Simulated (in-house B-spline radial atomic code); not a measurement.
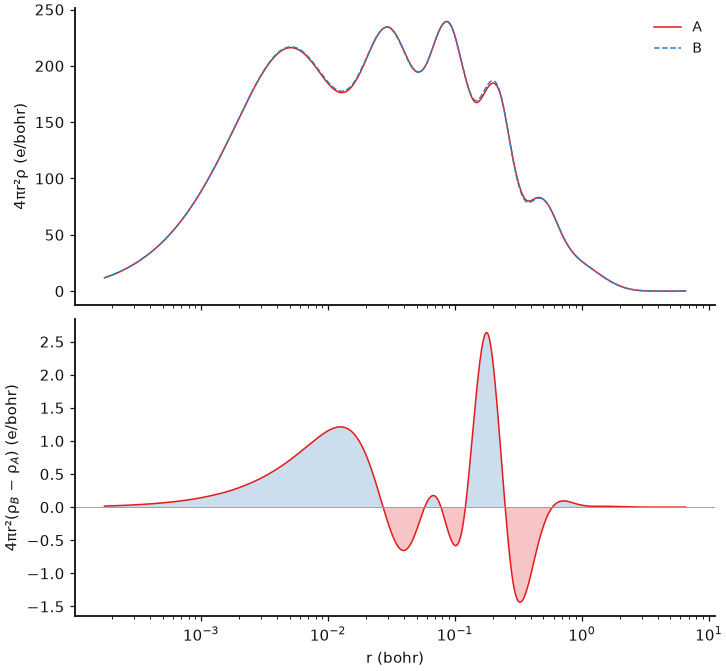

The Mc⁴⁺ ion was computed in two configurations: [Ar] 3d10 4s2 4p5 4d10 4f14 5s2 5p6 5d10 5f14 6s2 6p6 6d10 7s2 (4p1/2: 1, 4p3/2: 4); [Kr] 4d9 4f14 5s2 5p6 5d10 5f14 6s2 6p6 6d10 7s2 (4d3/2: 4, 4d5/2: 5). Method: Dirac-Hartree-Fock, average of configuration, Fermi nucleus, basis-set limit; computed with an in-house B-spline radial code.

The plot shows both radial densities and the radial density of run B less that of run A; on the logarithmic r axis, areas aren't charges.

Which run is A and which is B? Where does the charge move?

A is [Ar] 3d10 4s2 4p5 4d10 4f14 5s2 5p6 5d10 5f14 6s2 6p6 6d10 7s2 (4p1/2: 1, 4p3/2: 4); B is [Kr] 4d9 4f14 5s2 5p6 5d10 5f14 6s2 6p6 6d10 7s2 (4d3/2: 4, 4d5/2: 5). B holds 0.27 electrons more than A where the difference is positive (most at r = 0.18 bohr) and 0.27 electrons fewer where it is negative (most at r = 0.33 bohr), with no net change. The energy of B less that of A is −1443 eV.

Two timed runs behind this needed 1.9 s of wall time each, on one thread (processor not recorded).
